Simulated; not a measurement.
**NaF (model cell, started as zinc blende): phonon inputs changed**

Which inputs matter for the phonons of NaF (model cell, started as zinc blende), and which break the run?

Program: an electronic-structure code. Level of theory: DFT PBEsol, scalar-relativistic, plane waves, PAW; PAW set soft_1. Results are calculated unless marked as measured.

The structure was built from a prototype and need not be the compound's stable phase.

## Step 1: The starting structure

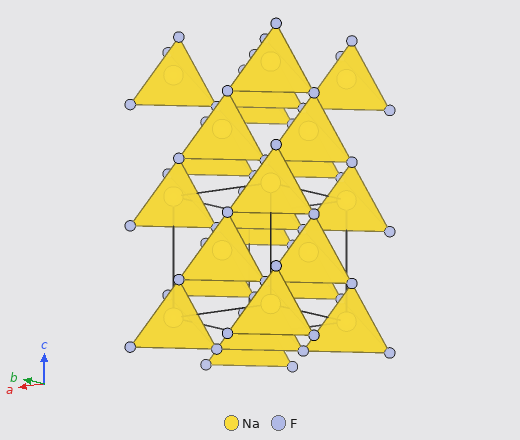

Start, viewed from a free direction; sodium yellow, fluorine light blue. 1×1×2 cells are drawn. This picture shows the conventional cell, with its axes. Some periodic images of atoms are drawn too.

## Step 2: Modes at Γ

The cell comes from relaxations at this level that are not shown. The zone centre comes first: it holds the modes that light can see, as far as symmetry allows. The response to a homogeneous field gives the Born charges and the dielectric tensor, and its change with displacement the Raman tensors.

input.yaml

```yaml
crystal:
  lattice:
    - [0.0, 2.545237143, 2.545237143]
    - [2.545237143, 0.0, 2.545237143]
    - [2.545237143, 2.545237143, 0.0]
  atoms:
    - { symbol: Na, position: [0.0, 0.0, 0.0] }
    - { symbol: F, position: [0.25, 0.25, 0.25] }
kpoints:
  mp_grid: { grid: [8, 8, 8] }
hamiltonian:
  xc: pbesol
  pseudopotentials: { kind: paw, paw: { folder: soft_1 }, xc_functional: pbe }
scf:
  occupations: { method: fixed }
output:
  eigenvalues: true
phonons:
  method: dfpt
  dielectric: true
  rigid_motions: translations
  raman: true
```

Command:

```console
$ dft run input.yaml --threads 4 --pin off --max-ram 10240MiB --backend cpu --events-out ev --progress --plain --runs-dir out
```

Numbers of over 12 decimals in the logs are rounded to 6 here.

The log of the run:

```text
Engine: dft, x86_64-unknown-linux-gnu
Pseudopotentials: kind: paw
Pseudopotential: Na, paw, valence charge 9, recommended cutoff 420 eV (normal), soft_1/Na.paw
Pseudopotential: F, paw, valence charge 7, recommended cutoff 420 eV (normal), soft_1/F.paw
Functional definition: PBEsol
  exchange = pbesol_x
  correlation = pbesol_c
Crystal: 2 atoms, lattice volume = 32.977 Å³
Basis set: ecut = 420 eV, 645 PW (Γ), exchange–correlation on 50×50×50 points (8 copies of the dense FFT grid, shifted against one another)
Bands: 12, of which v1, the nominal top of the filled ones, is band 8 counted from 1 (7 counted from 0)
Symmetry: 24 space group operations
k-points: 95 of 512 (irreducible under 4 space group operations, time reversal used)
Non-local potential: Na, projectors of the file, l = 0: 3, l = 1: 2, l = 2: 1
Non-local potential: F, projectors of the file, l = 0: 2, l = 1: 2, l = 2: 1
PAW form: soft (Blöchl's): semilocal exchange-correlation on the pseudo side does not see the compensation charge
PAW frozen core: Na, regenerated for the run's functional, and the local potential with it (the file was generated under x = pbe(κ = 0.804, μ = 0.219515), c = pbe(β = 0.066725))
PAW frozen core: F, regenerated for the run's functional, and the local potential with it (the file was generated under x = pbe(κ = 0.804, μ = 0.219515), c = pbe(β = 0.066725))
PAW one-centre angular grid: Na, 110 points (default); XC on 64 Gauss nodes
PAW one-centre angular grid: F, 110 points (default); XC on 64 Gauss nodes
Initial density: superposition of atomic densities (chi_scale 0.1, normalization cell, long waves kept (reshape's long-wave potential 0.00 eV rms))
Initial wavefunctions: pseudopotential atomic-orbital guess
Functional: x = pbesol(κ = 0.804, μ = 0.123457), c = pbesol(β = 0.046)
SCF iter   1: F=—  HF=-2281.390584 eV  |F-HF|=—  |Δ(HF+E_count)|=         —  Δρ=1.82e-1  dr2=7.82e0  ethr=3.10e-3  ⟨swp⟩=4.9  Hψ=6380  notcnv=0  defer=179
preconditioner: auto → none  [insulator: Δε(μ)=2.422 eV  Ē_g=11.168 eV  n_scr=8 (ndim 8)  ℏωp=15.8 eV  f_vac=0.000  ε∞_Penn≈3.0]
SCF iter   2: F=—  HF=-2279.448334 eV  |F-HF|=—  |Δ(HF+E_count)|=    1.94e0  Δρ=1.12e-1  dr2=2.61e0  ethr=3.10e-3  ⟨swp⟩=3.3  Hψ=3335  notcnv=0  defer=176
SCF iter   3: F=—  HF=-2278.713510 eV  |F-HF|=—  |Δ(HF+E_count)|=   7.35e-1  Δρ=1.84e-2  dr2=1.23e-1  ethr=3.10e-3  ⟨swp⟩=2.1  Hψ=1969  notcnv=0  defer=134
SCF iter   4: F=—  HF=-2278.713049 eV  |F-HF|=—  |Δ(HF+E_count)|=   4.61e-4  Δρ=4.36e-3  dr2=4.46e-3  ethr=7.68e-4  ⟨swp⟩=2.4  Hψ=2093  notcnv=0  defer=188
SCF iter   5: F=—  HF=-2278.717153 eV  |F-HF|=—  |Δ(HF+E_count)|=   4.10e-3  Δρ=1.51e-3  dr2=6.73e-4  ethr=2.79e-5  ⟨swp⟩=3.0  Hψ=2276  notcnv=0  defer=190
SCF iter   6: F=—  HF=-2278.717070 eV  |F-HF|=—  |Δ(HF+E_count)|=   8.24e-5  Δρ=3.50e-4  dr2=4.83e-5  ethr=4.20e-6  ⟨swp⟩=2.0  Hψ=1611  notcnv=0  defer=188
SCF iter   7: F=—  HF=-2278.717095 eV  |F-HF|=—  |Δ(HF+E_count)|=   2.47e-5  Δρ=6.87e-5  dr2=1.62e-6  ethr=3.02e-7  ⟨swp⟩=2.3  Hψ=1794  notcnv=0  defer=188
SCF iter   8: F=—  HF=-2278.717095 eV  |F-HF|=—  |Δ(HF+E_count)|=   4.72e-7  Δρ=1.90e-5  dr2=1.24e-7  ethr=1.01e-8  ⟨swp⟩=2.2  Hψ=1379  notcnv=0  defer=4
SCF iter   9: F=—  HF=-2278.717094 eV  |F-HF|=—  |Δ(HF+E_count)|=   2.95e-8  Δρ=1.18e-6  dr2=4.74e-10  ethr=7.74e-10  ⟨swp⟩=2.0  Hψ=1423  notcnv=0  defer=4
SCF iter  10: F=-2278.717094 eV  HF=-2278.717094 eV  |F-HF|=4.55e-13  |Δ(HF+E_count)|=  5.05e-11  Δρ=3.65e-8  dr2=2.05e-13  ethr=1.00e-12  ⟨swp⟩=8.4  Hψ=6905  notcnv=0
SCF 1 converged in 10 iterations: F = -2278.717094 eV  dr2 = 2.05e-13
  greatest PAW one-centre occupation: 0.999 electrons in one spin orbital (limit 2), on the Na atom at site 0 (counted from 0), in its partial waves of l = 0
DFPT response loops at Γ: preconditioner auto → none (the input reference at scf.mixing.eps_inf says where Resta's filter doesn't serve); β = 0.50; Broyden in place of MSR1
── the response to a field inside a basis, on 8×8×8 k-points: an SCF that follows is theirs, and a resumed run solves both again ──
Bands: 9, of which v1, the nominal top of the filled ones, is band 8 counted from 1 (7 counted from 0)
k-points: 60 of 512 (irreducible under 6 space group operations, time reversal used)
Initial density: handed on by an earlier stage of this run
Initial wavefunctions: pseudopotential atomic-orbital guess (no wavefunctions were taken with the density)
Eigensolver: Dense (60 Hₖ)
SCF iter   1: F=—  HF=-2278.717382 eV  |F-HF|=—  |Δ(HF+E_count)|=         —  Δρ=4.10e-4  dr2=8.91e-6  ethr=1.00e-1
preconditioner: auto → none  [insulator: Δε(μ)=5.642 eV  Ē_g=19.811 eV  n_scr=8 (ndim 8)  ℏωp=24.2 eV  f_vac=0.332  ε∞_Penn≈2.5]
SCF iter   2: F=—  HF=-2278.717383 eV  |F-HF|=—  |Δ(HF+E_count)|=   1.20e-6  Δρ=1.61e-4  dr2=3.32e-6  ethr=5.57e-8
SCF iter   3: F=—  HF=-2278.717383 eV  |F-HF|=—  |Δ(HF+E_count)|=   5.21e-7  Δρ=9.87e-5  dr2=6.63e-7  ethr=2.08e-8
SCF iter   4: F=—  HF=-2278.717383 eV  |F-HF|=—  |Δ(HF+E_count)|=   1.19e-7  Δρ=6.20e-6  dr2=4.53e-9  ethr=4.14e-9
SCF iter   5: F=-2278.717383 eV  HF=-2278.717383 eV  |F-HF|=6.14e-11  |Δ(HF+E_count)|=   6.17e-9  Δρ=7.79e-7  dr2=8.98e-11  ethr=2.83e-11
SCF 1 converged in 5 iterations: F = -2278.717383 eV  dr2 = 8.98e-11
DFPT response loops at Γ: mixed as the last ones told, above
DFPT response loops at Γ: mixed as the last ones told, above
DFPT response loops at Γ: mixed as the last ones told, above
SCF converged after 10 iterations
Free energy (F): -2278.717094 eV
Harris-Foulkes:  -2278.717094 eV  (|F-HF|=4.55e-13)
Internal energy: -2278.717094 eV  (E = F + TS)
E sigma→0 (E₀):  -2278.717094 eV
Fermi energy:    -1.237912 eV
--- Per-component energies (eV) ---
  E_band       = -264.694271
  E_kinetic    = 311.824710
  E_local      = -2126.246086  (includes V_loc(G=0)·N_el)
  E_nonlocal   = 366.432172
  E_hartree    = 749.674393
  E_xc         = -113.177382
  E_vxc        = -146.135376  (∫ρ·V_xc dr)
  E_paw        = -481.398083  (= ΣΔE_a)
  E_vpaw       = -169.919100  (= ΣTr[D̂ρ^β])
  E_aug_tail   = 0.000610  (compensation charges beyond the density's cutoff)
  E_ewald      = -985.924566
  E_core_change = 0.097136  (= ΣΔE_core)
  E_smearing   = -0.000000  (= −TS)
  E_closure    = 0.000000  (closes the sum)
  Σ components = -2278.717094   (vs F -2278.717094, Δ=0.00e0)
--- Band table (eV; the first three rows and the last of 95) ---
  k-point 0: bands = [... 4 lower, -19.8328, -1.2379, -1.2379, -1.2379, 4.2941, 17.8667, 17.8667, 17.8667]
  k-point 1: bands = [... 4 lower, -19.6459, -1.3968, -1.2434, -1.2434, 4.7113, 16.0205, 17.4755, 17.4755]
  k-point 2: bands = [... 4 lower, -19.4292, -1.7181, -1.2567, -1.2567, 5.7857, 13.4664, 16.6389, 16.6389]
  k-point 94: bands = [... 4 lower, -19.1045, -1.7139, -1.6916, -1.4327, 9.2542, 10.7307, 13.2079, 13.5232]
--- Phonons (Γ-DFPT): 2 representative perturbations + reference, on 95 of 512 k-points (Σ response iterations 7) ---
  k mesh reduced under 4 symmetry operations, with k and −k counted as one. Each operation leaves every solved perturbation unchanged. A smaller set is not considered because the run solves the response to a homogeneous field
  ASR residual: 5.182e-4 → 0.000e0 eV/Å²; symmetrization residual: 1.591e-6 eV/Å²
  ASR residual per site (eV/Å²): 5.18e-4 2.82e-4
  Γ frequencies (cm⁻¹): 0.00 0.00 0.00 278.53 278.53 278.53
  ε∞ (high-frequency dielectric tensor):
        1.712614    -0.000000     0.000000
       -0.000000     1.712614     0.000000
        0.000000    -0.000000     1.712614
  ε⁰ (static dielectric tensor: ions relaxed, cell fixed):
        3.462928    -0.000000     0.000000
       -0.000000     3.462928     0.000000
        0.000000     0.000000     3.462928
  ε⁰ − ε∞ (ionic part):
        1.750314    -0.000000     0.000000
       -0.000000     1.750314     0.000000
        0.000000     0.000000     1.750314
  softest optical mode at Γ: 278.53 cm⁻¹; the repairs (sum rule, projections) moved no ω² at Γ by more than (2.50 cm⁻¹)²
  Born effective charges Z* (e; rows j = field, columns β = displacement):
    site 0:
         0.97295   -0.00000    0.00000
        -0.00000    0.97295   -0.00000
         0.00000   -0.00000    0.97295
    site 1:
        -0.97295    0.00000   -0.00000
         0.00000   -0.97295    0.00000
        -0.00000    0.00000   -0.97295
  Z* charge neutrality: 4.357e-5 e pre-enforcement
  k-mesh period / interband length: 28.8 Å / 0.82 Å = 34.98 at k = (0.0000, 0.0000, 0.0000), direct gap 5.532 eV — 14 or more, which is no proof of convergence
  Raman tensors (in the event stream and the table raman_tensors.tsv): an entry may err by 1.4e-3 Å², one of the second-order susceptibility by 5.2e-3 pm/V (basis, points and sum rule); their sum over the sites missed zero by 5.995e-5 Å² ahead of its enforcement
  optical modes at Γ without the LO–TO term, one row a degenerate level:
      ω (cm⁻¹)  modes    IR ((D/Å)²/amu)  static Raman (Å⁴/amu)  depolarisation
        278.53      3             6.2985                 0.2271           0.750
  optical modes at Γ + LO–TO along q̂ = [1.0000, 0.0000, 0.0000]:
      ω (cm⁻¹)  modes    IR ((D/Å)²/amu)  static Raman (Å⁴/amu)  depolarisation
        278.53      2             4.1990                 0.1514           0.750
        396.06      1             2.0995                 0.0106           0.750
  optical modes at Γ + LO–TO along q̂ = [0.0000, 1.0000, 0.0000]:
      ω (cm⁻¹)  modes    IR ((D/Å)²/amu)  static Raman (Å⁴/amu)  depolarisation
        278.53      2             4.1990                 0.1514           0.750
        396.06      1             2.0995                 0.0106           0.750
  optical modes at Γ + LO–TO along q̂ = [0.0000, 0.0000, 1.0000]:
      ω (cm⁻¹)  modes    IR ((D/Å)²/amu)  static Raman (Å⁴/amu)  depolarisation
        278.53      2             4.1990                 0.1514           0.750
        396.06      1             2.0995                 0.0106           0.750
```

Elapsed: 26 s, on 4 threads of Intel Xeon Platinum 8488C (Sapphire Rapids), shared host; peak memory 0.7 GiB.

This step gave:

```
gap on the k-mesh                                       : 5.532 eV
volume per atom                                         : 16.49 Å³
sum-rule residual before enforcement                    : 5.18e-4 eV/Å²
miss of the charge sum rule                             : 4.36e-5 e
point group                                             : -43m
highest optical mode at the zone centre (no LO-TO term) : 278.5 cm⁻¹
lowest optical zone-centre mode                         : 278.5 cm⁻¹
mean high-frequency dielectric constant                 : 1.713
largest Born charge (third of the trace)                : 0.9729 e
mean static dielectric constant                         : 3.463
top of the zone-centre spectrum with the field          : 396.1 cm⁻¹
```

Without the LO-TO term. Patterns of degenerate modes are one choice out of their space. The modes at Γ (shares of kinetic energy by element, %):

| mode | frequency (cm⁻¹) | symmetry | Na % | F % |
| --- | --- | --- | --- | --- |
| 1 | 0.0 | acoustic | 55 | 45 |
| 2 | 0.0 | acoustic | 55 | 45 |
| 3 | 0.0 | acoustic | 55 | 45 |
| 4 | 278.5 | T2 | 45 | 55 |
| 5 | 278.5 | T2 | 45 | 55 |
| 6 | 278.5 | T2 | 45 | 55 |

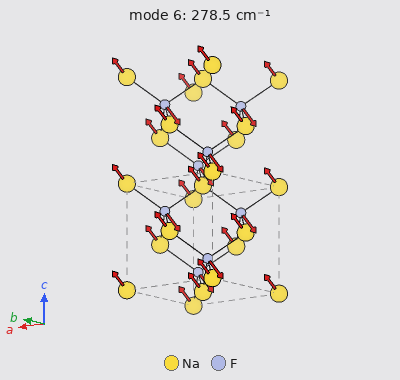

Displacement patterns of mode 6 at Γ; arrows are exaggerated. Bonds to atoms that aren't drawn are left out. 1×1×2 conventional cells are drawn. Some periodic images of atoms are drawn too.

Before it was imposed, the acoustic sum rule was missed by 5.2e-4 eV/Å² and the charge sum rule by 4.4e-5 e. Small misses are needed for a sound result but don't prove that mesh and cutoff are converged. The lowest optical mode is real, 279 cm⁻¹.

## Step 3: The dispersion

Stability and thermal properties need the whole zone. Linear response on a 4×4×4 q mesh gives force constants as far as a supercell of that size would, and the tensors from the zone-centre run are typed in so that the long-range dipole term is interpolated apart.

input.yaml, the sections that differ from step 2:

```yaml
phonons:
  method: dfpt
  qmesh: [4, 4, 4]
  temperatures: { t_max: 1000, t_step: 50 }
  qpath:
    path:
      - [[0.0, 0.0, 0.0], [-0.5, -0.5, 0.0], [-0.375, -0.375, 0.25]]
      - [[-0.375, 0.0, 0.375], [0.0, 0.0, 0.0], [0.0, 0.0, 0.5], [-0.5, -0.25, 0.25], [-0.5, -0.5, 0.0]]
    npoints: 10
  non_analytic_term:
    high_frequency_dielectric_tensor: [[1.7126, 0.0, 0.0], [0.0, 1.7126, 0.0], [0.0, 0.0, 1.7126]]
    born_effective_charges:
      - { species: Na, tensor: [[0.9729, 0.0, 0.0], [0.0, 0.9729, 0.0], [0.0, 0.0, 0.9729]] }
      - { species: F, tensor: [[-0.9729, 0.0, 0.0], [0.0, -0.9729, 0.0], [0.0, 0.0, -0.9729]] }
    source: "zone-centre run at this cell"
# crystal, kpoints, hamiltonian, scf, output: as in step 2
```

The log of the run:

```text
Warning: phonons: the dynamical matrix that this run interpolates holds no multipole term above the dipole-dipole one, and a site of this crystal is no centre of inversion, so its interpolated transverse optical and acoustic branches and sound speeds can stay off near Gamma, and the density of states and the thermodynamics with them. What a run solves at a wave vector of phonons.qpoints, Gamma apart, where the deck admits one, is free of this, and under fd what a larger phonons.supercell samples
[...]
Crystal: 2 atoms, lattice volume = 32.977 Å³
Basis set: ecut = 420 eV, 645 PW (Γ), exchange–correlation on 50×50×50 points (8 copies of the dense FFT grid, shifted against one another)
Bands: 12, of which v1, the nominal top of the filled ones, is band 8 counted from 1 (7 counted from 0)
Symmetry: 24 space group operations
k-points: 29 of 512 (time reversal used)
[...]
SCF iter   1: F=—  HF=-2281.390583 eV  |F-HF|=—  |Δ(HF+E_count)|=         —  Δρ=1.82e-1  dr2=7.82e0  ethr=3.10e-3  ⟨swp⟩=4.9  Hψ=1947  notcnv=0  defer=53
[...]
SCF iter  10: F=-2278.717094 eV  HF=-2278.717094 eV  |F-HF|=9.09e-13  |Δ(HF+E_count)|=  4.91e-11  Δρ=3.77e-8  dr2=2.19e-13  ethr=1.00e-12  ⟨swp⟩=7.1  Hψ=2332  notcnv=0
SCF 1 converged in 10 iterations: F = -2278.717094 eV  dr2 = 2.19e-13
[...]
NSCF: frozen V_eff on 29 k-points
[...]
DFPT response loops at q = (0, 0, 0) (fractional): preconditioner auto → none (the input reference at scf.mixing.eps_inf says where Resta's filter doesn't serve); β = 0.50; Broyden in place of MSR1
[...]
SCF converged after 10 iterations
Free energy (F): -2278.717094 eV
[...]
Internal energy: -2278.717094 eV  (E = F + TS)
E sigma→0 (E₀):  -2278.717094 eV
Fermi energy:    -1.237912 eV
[...]
--- Band table (eV; the first three rows and the last of 29) ---
  k-point 0: bands = [... 4 lower, -19.8328, -1.2379, -1.2379, -1.2379, 4.2941, 17.8667, 17.8667, 17.8667]
  k-point 1: bands = [... 4 lower, -19.6459, -1.3968, -1.2434, -1.2434, 4.7113, 16.0205, 17.4755, 17.4755]
  k-point 2: bands = [... 4 lower, -19.4292, -1.7181, -1.2567, -1.2567, 5.7857, 13.4664, 16.6389, 16.6389]
  k-point 28: bands = [... 4 lower, -19.1045, -1.7139, -1.6916, -1.4327, 9.2542, 10.7307, 13.2079, 13.5232]
--- Phonons (Γ-DFPT): 2 representative perturbations + reference (Σ response iterations 7) ---
  ASR residual: 5.213e-4 → 0.000e0 eV/Å²; symmetrization residual: 1.533e-6 eV/Å²
  ASR residual per site (eV/Å²): 5.21e-4 2.81e-4
  Γ frequencies (cm⁻¹): 0.00 0.00 0.00 278.53 278.53 278.53
--- Phonons (arbitrary-q DFPT): 8 irreducible q on the 4×4×4 mesh ---
  q = [0.0000, 0.0000, 0.0000] (star 1, of the zone-centre solve; hermiticity 1.03e-6, symmetrization 4.64e-13): -0.00 0.00 0.00 278.53 278.53 278.53
  q = [0.0000, 0.0000, 0.2500] (star 8, 2 solved perturbations on 288 of 512 k-point pairs; hermiticity 6.81e-7, symmetrization 5.09e-13): 44.44 44.44 150.77 279.18 279.18 366.13
[...]
q = [0.0000, 0.2500, 0.2500] (star 6, 4 solved perturbations in 528 linear systems a pass and spin channel, the states on 164 of 512 k-point pairs; hermiticity 5.14e-7, symmetrization 4.54e-13): 81.00 81.00 137.43 281.16 281.16 363.89
[...]
sum rule: each row above includes the acoustic sum rule's correction from the zone centre's row sums; it moved no ω² by more than (2.48 cm⁻¹)²
  mesh force constants: q→R imaginary residual 1.55e-18; ASR residual 5.213e-4 → 0.000e0 eV/Å²; symmetrization residual 1.443e-15 eV/Å²
  interpolated dispersion: 63 rows × 6 modes
  density of states and harmonic sums: on the 24×24×24 q-mesh, interpolated from the force constants of a 4×4×4 supercell (with the dipole–dipole term of supplied tensors)
  largest difference from the sums on the solved wave vectors: F 8.89e-3 eV, S 1.29e-5 and C_V 4.00e-6 eV/K
  zero-point energy: 0.079790 eV/cell   skipped modes (ω ≤ 0): 3   left out of the sums: 3.62e-5 of the cell's modes: C_V's classical limit lies that fraction below 3 k_B per atom; for a crystal, a wire or a layer, F and S can be off by more, and a phonons.interpolated_qmesh denser along its periods is the remedy for the sampling
```

The job ended after 39 s (4 threads; peak memory 0.84 GiB).

This step gave:

- sum-rule residual before enforcement: 5.21e-4 eV/Å²
- lowest frequency on the path: 0 cm⁻¹
- highest frequency on the path or at a solved wavevector: 396.1 cm⁻¹
- mean frequency: 214.5 cm⁻¹
- Debye temperature (second moment): 433 K
- logarithmic mean frequency: 188.4 cm⁻¹
- lowest mode on the q mesh (acoustic modes at Γ apart): 44.44 cm⁻¹
- zero-point energy per atom: 39.89 meV
- heat capacity at 300 K: 22.56 J/(mol atoms K)
- vibrational entropy at 300 K: 28.71 J/(mol atoms K)

Frequencies (cm⁻¹) solved at each irreducible wavevector; negative means imaginary. Frequencies by wavevector, by row:

| q in reciprocal lattice units | star | mode 1 | mode 2 | mode 3 | mode 4 | mode 5 | mode 6 |
| --- | --- | --- | --- | --- | --- | --- | --- |
| 0 0 0 | 1 | 0 | 0 | 0 | 278.5 | 278.5 | 278.5 |
| 0 0 0.25 | 8 | 44.4 | 44.4 | 150.8 | 279.2 | 279.2 | 366.1 |
| 0 0 -0.5 | 4 | 63 | 63 | 271.3 | 279.8 | 279.8 | 288.1 |
| 0 0.25 0.25 | 6 | 81 | 81 | 137.4 | 281.2 | 281.2 | 363.9 |
| 0 0.25 -0.5 | 24 | 95.7 | 142.8 | 221.7 | 280.8 | 284.6 | 299.9 |
| 0 0.25 -0.25 | 12 | 67.4 | 151.8 | 188.4 | 278.9 | 288 | 318.2 |
| 0 -0.5 -0.5 | 3 | 120 | 120 | 262.2 | 276.5 | 281.7 | 281.7 |
| 0.25 -0.5 -0.25 | 6 | 154 | 161.8 | 232.5 | 253.2 | 284.6 | 288.3 |

Symmetry leaves 8 wavevectors to solve. The lowest mode among them, the acoustic zeros apart, lies at q = (0, 0, 0.25) and is real, 44.4 cm⁻¹.

## Step 4: Test: finite displacements in the unit cell alone

The change under test: finite displacements in the unit cell alone. Against the base run the input also has no typed dielectric and Born tensors and a cap on SCF iterations.

This step: DFT PBEsol, scalar-relativistic, plane waves, PAW.

input.yaml, the sections that differ from step 3:

```yaml
scf:
  occupations: { method: fixed }
  max_iter: 60
phonons:
  method: fd
# crystal, kpoints, hamiltonian, output: as in step 3
```

The log of the run:

```text
Error: invalid value for `phonons.supercell`: required by the finite-displacement method on a deck with neither qmesh nor qpoints — the diagonal repeat sets the real-space truncation of the force constants; set supercell: [n1, n2, n3], or qmesh: [n1, n2, n3] to solve the wavevectors of that mesh each in its own smallest supercell, or method: dfpt for the supercell-free response
```

It took 0.04 s on 4 threads; peak memory 0.052 GiB.

The input was rejected at the start.

The program's message: “Error: invalid value for `phonons.supercell`: required by the finite-displacement method on a deck with neither qmesh nor qpoints — the diagonal repeat sets the real-space truncation of the force cons …”

The fault put into the input: finite displacements without a supercell.

(Part 1 of 2 ends here.)

[Logs are printed without paths, hosts, clocks, repeated set-up lines and the standing remarks that a program may print on its own settings, such as how far it seeks lower states.]

[Hosts, paths, dates, database ids (printed as entryN), source tags and the programs' standing remarks are cut or masked in the printed files.]
